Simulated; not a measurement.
# Zr3Ti2N5: one candidate of a structure search, part 2 of 4

The task: take a trial cell of Zr3Ti2N5 to zero force and stress.

DFT PBE, scalar-relativistic, plane waves, PAW.

## (3) A loose first relaxation

input.yaml

```yaml
crystal:
  lattice:
    - [1.66559508, 0.96163177, 13.59952687]
    - [-1.66559508, 0.96163177, 13.59952687]
    - [0.0, -1.92326353, 13.59952687]
  atoms:
    - { symbol: Zr, position: [0.1, 0.1, 0.1] }
    - { symbol: Zr, position: [0.9, 0.9, 0.9] }
    - { symbol: Zr, position: [0.5, 0.5, 0.5] }
    - { symbol: Ti, position: [0.7, 0.7, 0.7], spin: 1.0 }
    - { symbol: Ti, position: [0.3, 0.3, 0.3], spin: 1.0 }
    - { symbol: "N", position: [0.4, 0.4, 0.4] }
    - { symbol: "N", position: [0.0, 0.0, 0.0] }
    - { symbol: "N", position: [0.6, 0.6, 0.6] }
    - { symbol: "N", position: [0.2, 0.2, 0.2] }
    - { symbol: "N", position: [0.8, 0.8, 0.8] }
basis:
  ecutwfc: 420
kpoints:
  mp_grid: { grid: [6, 6, 6] }
hamiltonian:
  xc: pbe
scf:
  occupations: { method: gaussian, width: 0.1 }
  lower_state_search: "off"
output:
  forces: true
  stress: true
  eigenvalues: true
  populations: true
magnetization:
  spin_polarized: true
relax:
  adjacent_minimum: "off"
  f_tol: 0.04
  max_steps: 70
  cell: { stress_tol: 0.4 }
```

Command:

```console
$ dft run input.yaml --threads 4 --pin off --max-ram 8192MiB --backend cpu --events-out ev --progress --plain --runs-dir out
```

Log:

```text
Warning: RAYON_NUM_THREADS=4 ignored (pool sized by the plan → 4); use --threads N
basis.fft_grid_basis auto: the FFT boxes are laid along the combinations [[1, 0, -1], [0, 1, -1], [0, 0, 1]] of the cell's own vectors, 3.331, 3.331 and 13.735 Å long. The dense box has 24×24×96 points. Along the cell's own vectors, as sized, it would have 96×96×96, 16.00 times as many. Of the 12 symmetry operations that the crystal satisfies within crystal.symmetry.tolerance (time reversal apart; of a slab, those that keep its plane) the dense box along the cell's own vectors carries 12, and the one as laid loses 8 of those. basis.fft_grid_basis: typed keeps the cell's own vectors: state it where this run's energies or levels are differenced outside the engine with another run's, or held beside a run that keeps those vectors.
Engine: dft, aarch64-unknown-linux-gnu
Pseudopotentials: kind: paw
Pseudopotential: Zr, paw, valence charge 12, recommended cutoff 420 eV (normal), Zr.paw
Pseudopotential: Ti, paw, valence charge 12, recommended cutoff 420 eV (normal), Ti.paw
Pseudopotential: N, paw, valence charge 5, recommended cutoff 420 eV (normal), N.paw
Functional definition: PBE
  parameter kappa = 0.804
  parameter beta = 0.06672455060314922
  exchange = pbe_x(kappa = kappa, mu = beta*pi^2/3)
  correlation = pbe_c(beta = beta)
Crystal: 10 atoms, lattice volume = 130.693 Å³
Basis set: ecut = 420 eV, 2607 PW (Γ), FFT grids on a1−a3, a2−a3, a3, exchange–correlation on 48×48×192 points (8 copies of the dense FFT grid, shifted against one another)
Bands: 54, of which v1, the nominal top of the filled ones, is band 43 counted from 1 (42 counted from 0)
Symmetry: 12 space group operations
Space group: R-3m (ITA 166), of the structure as read, at distance tolerance 5.1e-5 Å
Magnetic group: BNS 166.97 (UNI 1327), of the structure as read, at distance tolerance 5.1e-5 Å
k-points: 32 of 216
Non-local potential: Zr, projectors of the file, l = 0: 3, l = 1: 2, l = 2: 2, l = 3: 2
Non-local potential: Ti, projectors of the file, l = 0: 3, l = 1: 2, l = 2: 3, l = 3: 1
Non-local potential: N, projectors of the file, l = 0: 2, l = 1: 2, l = 2: 1
PAW form: soft (Blöchl's): semilocal exchange-correlation on the pseudo side does not see the compensation charge
PAW one-centre angular grid: Zr, 590 points (default); XC on 64 Gauss nodes
PAW one-centre angular grid: Ti, 590 points (default); XC on 64 Gauss nodes
PAW one-centre angular grid: N, 110 points (default); XC on 64 Gauss nodes
Initial density: superposition of atomic densities (chi_scale 0.1, normalization cell, long waves 81 % of neutral atoms (reshape's long-wave potential 1.81 eV rms, cloud 2.46 Å wide))
Starting moments: Σ|m| = 2 μB on 2 of 10 sites
Initial wavefunctions: pseudopotential atomic-orbital guess
Functional: x = pbe(κ = 0.804, μ = 0.2195149727645171), c = pbe(β = 0.06672455060314922)
SCF iter   1: F=—  HF=-19487.231353 eV  |F-HF|=—  |Δ(HF+E_count)|=         —  Δρ=6.22e-2 (↑6.22e-2 ↓2.31e-2)  dr2=5.23e1  dr2_m=1.04e0  M=0.273 μB ∫|m|=0.527 μB  β_m=0.30  ethr=3.10e-3  ⟨swp⟩=4.3  Hψ=12409  notcnv=0
preconditioner: auto → Kerker (q_TF=auto, 2.540 Å⁻¹)  [metal: Δε(μ)=0.017 eV  Ē_g=8.412 eV  σ=0.100 eV  W_gap=0.10  n_scr=46 (ndim 8)  ℏωp=21.8 eV  f_vac=0.000  D(μ)=4.51/eV (n_scr^D=40)]
spin=Collinear: Kerker preconditioning applied to the charge; magnetization (m = ρ↑ − ρ↓) channel mixes plain (no charge-response kernel on spin).
SCF iter   2: F=—  HF=-19485.712372 eV  |F-HF|=—  |Δ(HF+E_count)|=    1.52e0  Δρ=2.47e-2 (↑2.47e-2 ↓1.98e-2)  dr2=9.36e0  dr2_m=3.08e-1  M=0.642 μB ∫|m|=0.848 μB  β_m=0.30  ethr=3.10e-3  ⟨swp⟩=3.3  Hψ=7108  notcnv=0  defer=223
SCF iter   3: F=—  HF=-19485.539646 eV  |F-HF|=—  |Δ(HF+E_count)|=   1.73e-1  Δρ=1.71e-2 (↑1.30e-2 ↓1.71e-2)  dr2=2.00e0  dr2_m=1.45e-1  M=0.639 μB ∫|m|=0.827 μB  β_m=0.30  ethr=3.10e-3  ⟨swp⟩=2.6  Hψ=4019  notcnv=0  defer=222
SCF iter   4: F=—  HF=-19485.485188 eV  |F-HF|=—  |Δ(HF+E_count)|=   5.45e-2  Δρ=1.04e-2 (↑1.04e-2 ↓9.93e-3)  dr2=4.74e-1  dr2_m=9.60e-2  M=0.566 μB ∫|m|=0.732 μB  β_m=0.30  ethr=2.35e-3  ⟨swp⟩=2.5  Hψ=4522  notcnv=0  defer=219
SCF iter   5: F=—  HF=-19485.473849 eV  |F-HF|=—  |Δ(HF+E_count)|=   1.13e-2  Δρ=9.14e-3 (↑4.94e-3 ↓9.14e-3)  dr2=6.54e-2  dr2_m=5.30e-2  M=0.542 μB ∫|m|=0.693 μB  β_m=0.30  ethr=5.57e-4  ⟨swp⟩=2.2  Hψ=4060  notcnv=0  defer=223
SCF iter   6: F=—  HF=-19485.474202 eV  |F-HF|=—  |Δ(HF+E_count)|=   3.53e-4  Δρ=6.97e-3 (↑6.97e-3 ↓5.09e-3)  dr2=6.40e-2  dr2_m=4.05e-2  M=0.485 μB ∫|m|=0.618 μB  β_m=0.30  ethr=7.70e-5  ⟨swp⟩=2.2  Hψ=5205  notcnv=0  defer=223
SCF iter   7: F=—  HF=-19485.478870 eV  |F-HF|=—  |Δ(HF+E_count)|=   4.67e-3  Δρ=5.27e-3 (↑3.76e-3 ↓5.27e-3)  dr2=7.46e-3  dr2_m=2.39e-2  M=0.464 μB ∫|m|=0.583 μB  β_m=0.30  ethr=7.53e-5  ⟨swp⟩=2.0  Hψ=4122  notcnv=0  defer=225
SCF iter   8: F=—  HF=-19485.481689 eV  |F-HF|=—  |Δ(HF+E_count)|=   2.82e-3  Δρ=3.81e-3 (↑3.81e-3 ↓3.78e-3)  dr2=3.10e-3  dr2_m=1.71e-2  M=0.431 μB ∫|m|=0.537 μB  β_m=0.30  ethr=8.77e-6  ⟨swp⟩=1.8  Hψ=3883  notcnv=0  defer=224
Mixer restart at iter 8: flushing history
spin-set hold released at iteration 8 (site moments contracting): the magnetisation degrees of freedom join the quasi-Newton model from the next iteration; the mixer history was flushed
SCF iter   9: F=—  HF=-19485.484356 eV  |F-HF|=—  |Δ(HF+E_count)|=   2.67e-3  Δρ=3.24e-3 (↑3.24e-3 ↓3.05e-3)  dr2=2.80e-3  dr2_m=1.18e-2  M=0.404 μB ∫|m|=0.500 μB  β_m=0.47  ethr=3.65e-6  ⟨swp⟩=1.7  Hψ=3523  notcnv=0  defer=224
SCF iter  10: F=—  HF=-19485.490794 eV  |F-HF|=—  |Δ(HF+E_count)|=   6.44e-3  Δρ=1.62e-3 (↑8.36e-4 ↓1.62e-3)  dr2=1.94e-3  dr2_m=1.78e-3  M=0.298 μB ∫|m|=0.355 μB  β_m=0.58  ethr=3.30e-6  ⟨swp⟩=2.1  Hψ=4971  notcnv=0  defer=224
SCF iter  11: F=—  HF=-19485.492256 eV  |F-HF|=—  |Δ(HF+E_count)|=   1.46e-3  Δρ=6.31e-4 (↑6.31e-4 ↓5.31e-4)  dr2=1.18e-4  dr2_m=3.95e-4  M=0.227 μB ∫|m|=0.266 μB  β_m=0.79  ethr=2.28e-6  ⟨swp⟩=1.9  Hψ=4843  notcnv=0  defer=219
SCF iter  12: F=—  HF=-19485.493306 eV  |F-HF|=—  |Δ(HF+E_count)|=   1.05e-3  Δρ=4.34e-4 (↑2.74e-4 ↓4.34e-4)  dr2=1.54e-4  dr2_m=1.27e-4  M=0.153 μB ∫|m|=0.175 μB  β_m=0.90  ethr=1.39e-7  ⟨swp⟩=2.5  Hψ=6195  notcnv=0  defer=219
SCF iter  13: F=—  HF=-19485.493755 eV  |F-HF|=—  |Δ(HF+E_count)|=   4.49e-4  Δρ=2.57e-4 (↑2.57e-4 ↓1.84e-4)  dr2=9.85e-5  dr2_m=4.27e-5  M=0.087 μB ∫|m|=0.097 μB  β_m=0.89  ethr=1.39e-7  ⟨swp⟩=2.3  Hψ=6079  notcnv=0  defer=219
SCF iter  14: F=—  HF=-19485.493876 eV  |F-HF|=—  |Δ(HF+E_count)|=   1.21e-4  Δρ=1.32e-4 (↑9.75e-5 ↓1.32e-4)  dr2=4.96e-5  dr2_m=1.47e-5  M=0.044 μB ∫|m|=0.049 μB  β_m=0.95  ethr=1.16e-7  ⟨swp⟩=2.1  Hψ=6145  notcnv=0  defer=222
SCF iter  15: F=—  HF=-19485.493939 eV  |F-HF|=—  |Δ(HF+E_count)|=   6.25e-5  Δρ=1.17e-4 (↑1.17e-4 ↓9.18e-5)  dr2=1.76e-4  dr2_m=1.58e-6  M=-0.002 μB ∫|m|=0.004 μB  β_m=0.63  ethr=5.83e-8  ⟨swp⟩=2.2  Hψ=6061  notcnv=1  defer=223  recentre
SCF iter  16: F=—  HF=-19485.493929 eV  |F-HF|=—  |Δ(HF+E_count)|=   9.74e-6  Δρ=4.83e-5 (↑4.83e-5 ↓3.08e-5)  dr2=1.08e-5  dr2_m=1.74e-6  M=-0.012 μB ∫|m|=0.013 μB  β_m=0.67  ethr=5.83e-8  ⟨swp⟩=2.0  Hψ=4465  notcnv=0  defer=223
SCF iter  17: F=—  HF=-19485.493932 eV  |F-HF|=—  |Δ(HF+E_count)|=   2.91e-6  Δρ=1.75e-5 (↑9.52e-6 ↓1.75e-5)  dr2=3.57e-7  dr2_m=1.84e-7  M=-0.004 μB ∫|m|=0.004 μB  β_m=0.83  ethr=1.27e-8  ⟨swp⟩=2.0  Hψ=4431  notcnv=0  defer=223
SCF iter  18: F=—  HF=-19485.493932 eV  |F-HF|=—  |Δ(HF+E_count)|=   3.60e-7  Δρ=4.06e-6 (↑3.96e-6 ↓4.06e-6)  dr2=1.30e-7  dr2_m=1.27e-8  M=-0.001 μB ∫|m|=0.001 μB  β_m=0.92  ethr=4.20e-10  ⟨swp⟩=2.2  Hψ=6055  notcnv=0  defer=223
SCF iter  19: F=—  HF=-19485.493932 eV  |F-HF|=—  |Δ(HF+E_count)|=   1.72e-8  Δρ=2.17e-6 (↑2.17e-6 ↓1.69e-6)  dr2=1.06e-7  dr2_m=1.41e-9  M=-0.000 μB ∫|m|=0.000 μB  β_m=0.90  ethr=1.18e-10  ⟨swp⟩=11.5  Hψ=12411  notcnv=0
iter 20 did not close the SCF: its close was put off for a magnetic moment that had not settled (scf_convergence_deferred on its scf_iter line)
SCF iter  20: F=-19485.493932 eV  HF=-19485.493932 eV  |F-HF|=2.42e-8  |Δ(HF+E_count)|=   1.65e-9  Δρ=1.65e-6 (↑1.34e-6 ↓1.65e-6)  dr2=2.62e-8  dr2_m=7.40e-10  M=-0.000 μB ∫|m|=0.000 μB  β_m=0.88  ethr=1.18e-10  ⟨swp⟩=3.0  Hψ=8366  notcnv=0
SCF iter  21: F=-19485.493932 eV  HF=-19485.493932 eV  |F-HF|=2.18e-11  |Δ(HF+E_count)|=  9.46e-11  Δρ=2.30e-7 (↑2.30e-7 ↓1.69e-7)  dr2=8.34e-11  dr2_m=3.99e-11  M=0.000 μB ∫|m|=0.000 μB  ethr=3.08e-11  ⟨swp⟩=1.7  Hψ=8231  notcnv=0
WARN: the starting moments were not kept: the SCF closed with an absolute magnetisation of 5.4e-5 μB, where they sum to 2 μB in size (2 sites). That is at most 0.1 of that sum. Measured as dr2_m measures the in/out step, that magnetisation stands 5.0e-10 eV from none, at or under the dr2_threshold of 1.0e-7 eV: it is no larger than a step whose dr2_m would equal this threshold. The system may hold no moment; this SCF shows only that its start led to no more than that. To try another start: raise the starting moments (crystal.atoms[].spin, magnetization.per_species, magnetization.initial_magnetization, or on a non-collinear deck that types none of these the spinor_matrix: blocks that start its atoms; where the total moment is fixed, keep their sum and leave initial_magnetization as it is; typed ones take the place of any that the run laid by itself, positive ones on a crystal's lanthanoids without a Hubbard term where scf.initial_density.shell_occupations: [] is typed) or, if the notice of its spin-set hold's release reads "site moments contracting" or "site moments show no strong build", lengthen the hold (scf.mixing.spin_hold: { on: { confirm: 4 } }). Each may lead to a state that holds a moment. A second SCF, from the converged charge density, with the starting moments and any scf.initial_density.shell_occupations laid on it anew, would have followed, and was not run: the deck does not ask for one (magnetization.retry_lost_moments is false, the default). To let it run, set magnetization.retry_lost_moments: true and run the deck again, where that key's refused combinations let it; where memory then withholds it, that run's warning says so.
SCF 1 converged in 21 iterations: F = -19485.493932 eV  dr2 = 8.34e-11
relax step   1: F+E_penalty+E_count = -19485.49393227 eV  Δ(F+E_penalty+E_count) = +0.000e0 eV  max|allowed force component| = 5.762e-1 eV/Å  Δτ_max = 0.0000 Å  P = -27.373 GPa  Ω = 130.693 Å³  (21 SCF iters, dr2 threshold 1.00e-7 eV, accepted)
[... from here on, the SCF cycles and remarks between the steps are left out ...]
relax step   2: F+E_penalty+E_count = -19487.53101992 eV  Δ(F+E_penalty+E_count) = -2.037e0 eV  max|allowed force component| = 1.125e0 eV/Å  Δτ_max = 0.0578 Å  P = -0.942 GPa  Ω = 112.607 Å³  energy of the carried Pulay correction = +4.167e-2 eV  (13 SCF iters, dr2 threshold 1.00e-6 eV, accepted)
relax step   3: F+E_penalty+E_count = -19487.70980151 eV  Δ(F+E_penalty+E_count) = -1.788e-1 eV  max|allowed force component| = 6.336e-1 eV/Å  Δτ_max = 0.1964 Å  P = +1.302 GPa  Ω = 110.722 Å³  energy of the carried Pulay correction = +4.638e-2 eV  (11 SCF iters, dr2 threshold 1.00e-6 eV, accepted)
relax step   4: F+E_penalty+E_count = -19487.76020630 eV  Δ(F+E_penalty+E_count) = -5.040e-2 eV  max|allowed force component| = 1.204e-1 eV/Å  Δτ_max = 0.0576 Å  P = -0.383 GPa  Ω = 111.576 Å³  energy of the carried Pulay correction = +4.424e-2 eV  (10 SCF iters, dr2 threshold 1.00e-6 eV, accepted)
relax step   5: F+E_penalty+E_count = -19487.76269791 eV  Δ(F+E_penalty+E_count) = -2.492e-3 eV  max|allowed force component| = 3.269e-2 eV/Å  Δτ_max = 0.0073 Å  P = +0.044 GPa  Ω = 111.360 Å³  energy of the carried Pulay correction = +4.478e-2 eV  (8 SCF iters, dr2 threshold 9.06e-7 eV, accepted)
relax step   6: F+E_penalty+E_count = -19487.74046708 eV  Δ(F+E_penalty+E_count) = +2.223e-2 eV  max|allowed force component| = 3.256e-2 eV/Å  Δτ_max = 0.0000 Å  P = -0.284 GPa  Ω = 111.360 Å³  stress off target by 4.19e-1 GPa  SCF on the basis re-selected at this cell (its energy is not comparable with the rows above)  (6 SCF iters)
relax step   7: F+E_penalty+E_count = -19487.74107509 eV  Δ(F+E_penalty+E_count) = -6.080e-4 eV  max|allowed force component| = 1.235e-2 eV/Å  Δτ_max = 0.0027 Å  P = +0.005 GPa  Ω = 111.227 Å³  energy of the carried Pulay correction = +3.354e-4 eV  (7 SCF iters, dr2 threshold 4.39e-7 eV, accepted)
relax step   8: F+E_penalty+E_count = -19487.74075633 eV  Δ(F+E_penalty+E_count) = +3.188e-4 eV  max|allowed force component| = 1.238e-2 eV/Å  Δτ_max = 0.0000 Å  P = +0.002 GPa  Ω = 111.227 Å³  stress off target by 3.97e-2 GPa  SCF on the basis re-selected at this cell (its energy is not comparable with the rows above)  (3 SCF iters)
basis re-selected at this cell: Δ(F+E_penalty+E_count) = +3.188e-4 eV, ΔP = -0.003 GPa vs the last step (what re-selecting the basis moved, of the pressure what is left beyond the Pulay correction that the steps carried, after the strain that the cell walked since its last selection, with what the two solves' SCF thresholds leave and, on support functions, any second-order correction that the steps lacked; it is no measure of the basis error at this ecutwfc). This SCF's stress stands 3.97e-2 GPa from its target on what of the cell is left free (relax.cell.stress_tol is 4.00e-1 GPa) and its largest allowed force component is 1.24e-2 eV/Å (relax.f_tol is 4.00e-2 eV/Å): within both
SCF converged after 3 iterations
Magnetization: 0.0000 μB (42.5000 up, 42.5000 down)
Absolute magnetization: 0.0000 μB (∫|ρ↑−ρ↓|, with the PAW one-centre terms)
Spin contamination: 0.0000 ħ² per cell (⟨S²⟩ above its minimum at these occupations)
Per-site moments (μB) at R_I (Å): [(3.5250916678100283e-7, 0.9336019265167972), (3.5250916687375145e-7, 0.9336019265167944), (3.8106497785862994e-7, 0.9401306007514506), (6.109325989879423e-6, 0.8943619528511769), (6.109325989845448e-6, 0.8943619528511764), (-3.434323215357248e-7, 0.9016296414825115), (-1.2238356995537002e-6, 0.8943619528511764), (-3.4343232146441837e-7, 0.9016296414825119), (-2.1199440955499938e-8, 0.9336019265167944), (-2.1199440970287466e-8, 0.9336019265167972)]
Free energy (F): -19487.740756 eV
Harris-Foulkes:  -19487.740756 eV  (|F-HF|=2.26e-9)
Internal energy: -19487.717054 eV  (E = F + TS)
E sigma→0 (E₀):  -19487.728905 eV
Entropy (-TS):   -0.023703 eV (-2.370 meV/atom)
Fermi energy:    17.363465 eV
--- Per-component energies (eV) ---
  E_band       = -270.139691
  E_kinetic    = 2213.698313
  E_local      = -3661.324600  (includes V_loc(G=0)·N_el)
  E_nonlocal   = 472.232444
  E_hartree    = 1295.631759
  E_xc         = -991.998527
  E_vxc        = -1214.559873  (∫ρ·V_xc dr)
  E_paw        = -11588.865522  (= ΣΔE_a)
  E_vpaw       = -671.451067  (= ΣTr[D̂ρ^β])
  E_aug_tail   = 0.000740  (compensation charges beyond the density's cutoff)
  E_ewald      = -7227.091661
  E_smearing   = -0.023703  (= −TS)
  E_closure    = -0.000000  (closes the sum)
  Σ components = -19487.740756   (vs F -19487.740756, Δ=0.00e0)
--- Forces (eV/Å), atoms counted from 1 ---
  atom   1  Zr     0.00000000    -0.00000000    -0.00554397
  atom   2  Zr     0.00000000     0.00000000     0.00554397
  atom   3  Zr     0.00000000     0.00000000     0.00000000
  atom   4  Ti     0.00000000     0.00000000     0.00057094
  atom   5  Ti     0.00000000    -0.00000000    -0.00057094
  atom   6  N     -0.00000000    -0.00000000    -0.00189740
  atom   7  N      0.00000000     0.00000000     0.00000000
  atom   8  N     -0.00000000     0.00000000     0.00189740
  atom   9  N     -0.00000000    -0.00000000    -0.01238354
  atom  10  N     -0.00000000     0.00000000     0.01238354
  max |Σ_I F_I| component: 9.22e-19 eV/Å
--- Stress (GPa, compression-positive) ---
       -0.017502       0.000000      -0.000000
        0.000000      -0.017502       0.000000
       -0.000000       0.000000       0.039711
  P = ⅓ Tr σ = 0.0016 GPa (0.016 kbar)
--- Band table (eV; the first three rows and the last of 64) ---
  k-point 0 ↑: bands = ["-40.5665", "-40.5151", "-32.1876", "-32.1578", "-32.0823", "-17.0245", "-16.7287", "-16.6839", "-16.6839", "-16.6445", "-16.6445", "-10.8758", "-10.4912", "-10.0294", "-9.8301", "-9.8301", "-9.8178", "-9.8178", "-9.7622", "-9.7622", "0.8047", "1.5534", "1.5715", "2.8680", "2.9406", "9.9830", "10.0787", "11.9718", "11.9718", "11.9841", "11.9841", "12.5356", "12.6135", "13.3008", "13.3008", "13.4007", "13.4007", "14.9387", "14.9387", "15.0232", "16.7471", "16.7471", "16.7931", "17.5608", "17.6742", "17.6742", "17.7041", "17.8098", "17.8098", "18.5067", "18.5067", "19.1358", "19.1711", "19.1711"]
[... 3 lines left out ...]
--- Relaxed structure (6 steps of the walk, 6 accepted, 2 SCFs on fresh bases) ---
  F+E_penalty+E_count = -19487.74075633 eV   max|allowed force component| = 1.238e-2 eV/Å   (the final SCF, on the basis selected at the relaxed cell)
  cell:  # Å, volume = 111.2273 Å³
    - [1.5791070274442596, 0.9116978689522308, 12.876498168449851]
    - [-1.5791070274442596, 0.9116978689522308, 12.876498168449851]
    - [7.284644307431626e-33, -1.8233957331702937, 12.876498168785046]
  atoms:
    - { symbol: Zr, position: [0.09656275116408965, 0.09656275116408965, 0.09656275116408965] }
    - { symbol: Zr, position: [0.9034372488359103, 0.9034372488359103, 0.9034372488359103] }
    - { symbol: Zr, position: [0.5, 0.5, 0.49999999999999994] }
    - { symbol: Ti, position: [0.697033987849497, 0.697033987849497, 0.697033987849497] }
    - { symbol: Ti, position: [0.302966012150503, 0.302966012150503, 0.30296601215050295] }
    - { symbol: N, position: [0.3949029027648505, 0.3949029027648505, 0.39490290276485046] }
    - { symbol: N, position: [5.95268957817886e-20, 5.952689578178844e-20, 5.952689654293556e-20] }
    - { symbol: N, position: [0.6050970972351495, 0.6050970972351495, 0.6050970972351495] }
    - { symbol: N, position: [0.2020622412012905, 0.2020622412012905, 0.20206224120129043] }
    - { symbol: N, position: [0.7979377587987099, 0.7979377587987099, 0.7979377587987097] }
--- Löwdin populations: 10 sites ---
  site symbol       q [e]    m [muB]
     0     Zr     11.2423     0.0000
     1     Zr     11.2423     0.0000
     2     Zr     11.2597     0.0000
     3     Ti     11.1113     0.0000
     4     Ti     11.1113     0.0000
     5      N      5.7588    -0.0000
     6      N      5.8067    -0.0000
     7      N      5.7588    -0.0000
     8      N      5.6946    -0.0000
     9      N      5.6946    -0.0000
  spilling = 0.003758 (of n_electrons = 85.000000)
```

It took 74 s on 4 threads of Arm Neoverse V1, shared host; peak memory 0.76 GiB.

The steps of the relaxation:

| step | E - E(step 1) (eV/cell) | largest force component (eV/Å) | pressure (GPa) | volume (Å³) |
| --- | --- | --- | --- | --- |
| 1 | 0.0000 | 0.5762 | -27.37 | 130.69 |
| 2 | -2.0371 | 1.1250 | -0.94 | 112.61 |
| 3 | -2.2159 | 0.6336 | 1.30 | 110.72 |
| 4 | -2.2663 | 0.1204 | -0.38 | 111.58 |
| 5 | -2.2688 | 0.0327 | 0.04 | 111.36 |
| 6 | -2.2465 | 0.0326 | -0.28 | 111.36 |
| 7 | -2.2471 | 0.0123 | 0.00 | 111.23 |
| 8 | -2.2468 | 0.0124 | 0.00 | 111.23 |

Step 1 is the start. Steps 6, 8 each repeat the geometry before them on a plane-wave basis chosen anew, so the energy can jump there without any move.

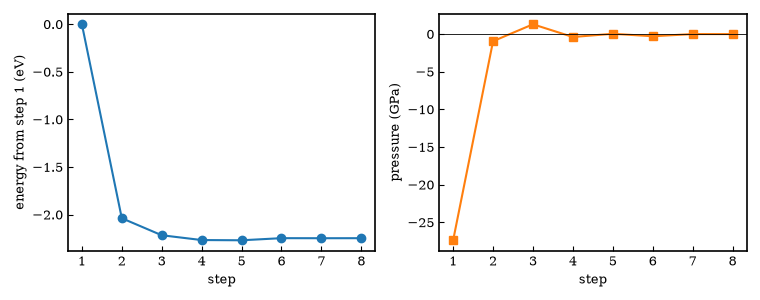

Energy and pressure along the relaxation.

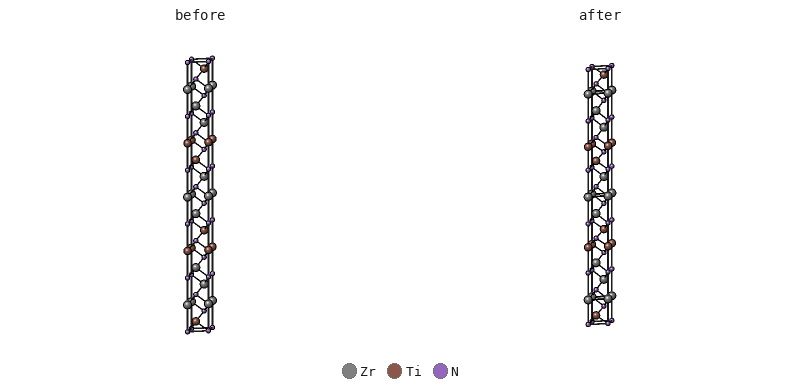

Before and after, at one scale.

Lengths and angles in the start's conventional setting:

|  | before | after | change |
| --- | --- | --- | --- |
| a (Å) | 3.331 | 3.158 | -5.2 % |
| b (Å) | 3.331 | 3.158 | -5.2 % |
| c (Å) | 40.799 | 38.629 | -5.3 % |
| volume (Å³/atom) | 13.07 | 11.12 | -14.9 % |
| shortest distance (Å) | 2.356 | 2.168 | -8.0 % |
| space group (0.01 Å) | R-3m | R-3m | same |

The run keeps the 12 symmetry operations of the start, so it could not have lowered the symmetry.

Per atom:

| atom | Löwdin electrons |
| --- | --- |
| Zr1 | 11.24 |
| Zr2 | 11.24 |
| Zr3 | 11.26 |
| Ti4 | 11.11 |
| Ti5 | 11.11 |
| N6 | 5.76 |
| N7 | 5.81 |
| N8 | 5.76 |
| N9 | 5.69 |
| N10 | 5.69 |

The Löwdin counts miss 0.32 of the 85 electrons, which the atomic orbitals do not span, so they are no charges.

(Continued in part 3 of 4.)
